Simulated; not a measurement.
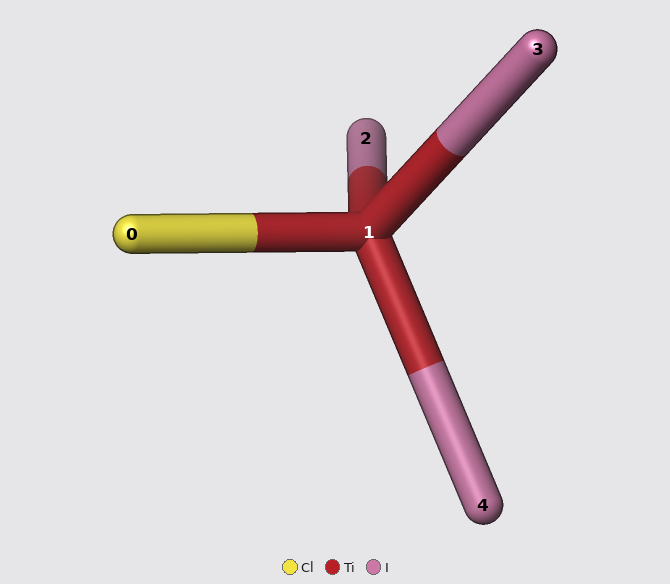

The structure as it stands in the input. Atoms are numbered from 0, in the order of the input.

The calculation was set up as follows.

```yaml
crystal:
  periodic: [false, false, false]
  atoms:
    - {symbol: Cl, position_ang: [-0.638727, -0.175328, 2.142394]}
    - {symbol: Ti, position_ang: [-0.023501, -0.006449, 0.078817]}
    - {symbol: I, position_ang: [1.957707, -1.516632, -0.351621]}
    - {symbol: I, position_ang: [-1.926393, -0.683840, -1.441462]}
    - {symbol: I, position_ang: [0.630904, 2.382248, -0.428117]}
basis:
  gaussian: {orbitals: def2-SVP}
hamiltonian: {xc: {name: r2SCAN}}
correlation: {method: rpa}
md: {timestep: 2 fs, n_steps: 20, ensemble: nve, temperature: 300, initial_velocities: maxwell_boltzmann, seed: 895}
```

It was started with:

```sh
dft run in.yaml --threads 4 --pin off --events-out ev --progress --plain --max-ram 11315MiB
```

Output:

```
Error: forces are implemented only for Hartree–Fock and Kohn–Sham states of molecules, for MP2, coupled cluster and FCI on these and for active spaces without a correction or with SC-NEVPT2: ask for no forces
```

The program refused the input.

The run behind this (5 atoms in its input) lasted 0.05 s of wall time on 4 threads of Intel Xeon 6975P-C. The host was shared, so the time is rough. The program was a development build.
